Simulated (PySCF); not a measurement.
```xyz
11

Si   -0.2549   -0.4651    0.4348
H    -0.3167   -0.5860    1.9214
C     1.5124   -0.5074   -0.1643
H     2.0045   -1.4406    0.1488
H     2.0887    0.3387    0.2430
H     1.5468   -0.4553   -1.2634
C    -1.1723    1.0549   -0.1439
H    -2.2186    1.0351    0.1963
H    -1.1692    1.1101   -1.2434
H    -0.6979    1.9678    0.2508
Cl   -1.2247   -2.1376   -0.3492
```

Geometry: PBE0-D3(BJ)/def2-SVP.

Method: PySCF, B3LYP/def2-SVPD, SCF density, gas phase.

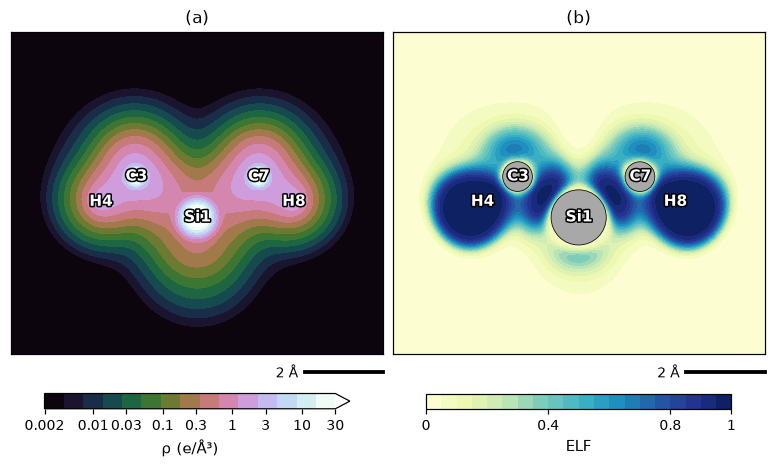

C₂H₇ClSi (SiHMe2Cl). (a) electron density; (b) ELF on the plane of atoms Si1, C7 and H8. Grey discs cover the atomic cores in the ELF map.

Read the bonding off the picture.

Atoms in the plane: Si, C and H.
C–Si (1.87 Å): ρ at the midpoint is about 0.99 e/Å³; the ELF peaks at about 0.95 between the atoms: localised, covalent bonding.
C–H (1.10 Å): the density is about 1.9 e/Å³ at the midpoint; the ELF climbs to about 1 towards the hydrogen, as it does in any bond to H; a covalent bond by its length.

The TDDFT B3LYP/def2-SVPD run behind this (11 atoms in its input) took 77 s of wall time on one thread of Arm Neoverse V1, with a peak memory of 0.66 GiB. The host was shared with other jobs.
